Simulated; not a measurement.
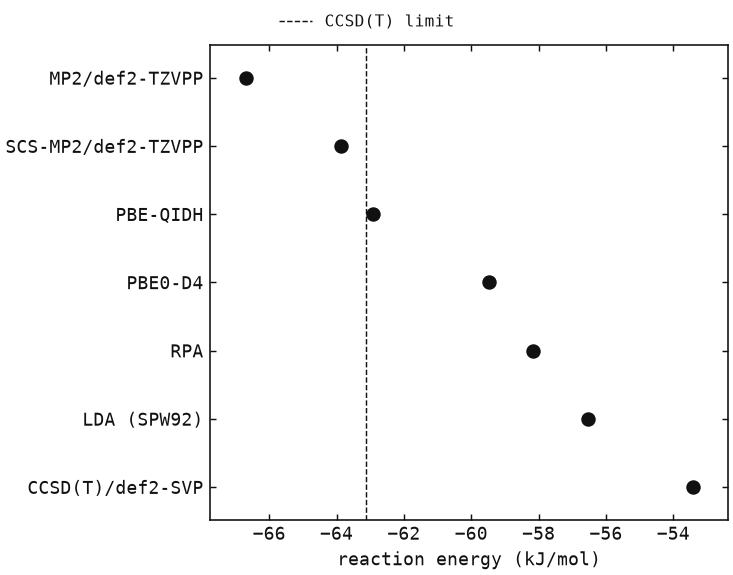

Electronic reaction energy of BSnSiH₆F (F[BH][SnH2][SiH3]) + C₃H₁₀Si (CC(C)[SiH3]) → C₂H₈BFSi (CC([SiH3])BF) + CH₈SiSn ([CH3][SnH2][SiH3]) (SMILES in brackets) at several levels (functionals in def2-TZVPP unless a basis is named), isolated molecules at PBE0-D4 triple-zeta geometries, minima by their frequencies, no zero-point or thermal terms. The line is frozen-core CCSD(T) at the basis limit (MP2 extrapolated from triple and quadruple zeta, plus CCSD(T) less MP2 in a smaller set). PBE-QIDH and RPA hold a correlation term that converges slowly with the basis, so part of the distance to the limit is basis error. No dispersion term is added to PBE-QIDH. The distance of MP2/def2-TZVPP, SCS-MP2/def2-TZVPP and CCSD(T)/def2-SVP to the limit includes basis error. Core potentials past Kr.

**Which level comes closest to the line (CCSD(T) limit), and which misses most?**

Closest PBE-QIDH (−62.9 kJ/mol), against −63.1 kJ/mol; farthest CCSD(T)/def2-SVP (−53.4 kJ/mol).

**What range do the values span, the line included?**

From −66.7 kJ/mol (MP2/def2-TZVPP) to −53.4 kJ/mol (CCSD(T)/def2-SVP).

Known limits of this run: outer-core shells are correlated without core-valence functions, which makes the correlated values less sure; spin-orbit coupling is left out, and with Sn it can shift these values; one conformer of each flexible molecule.
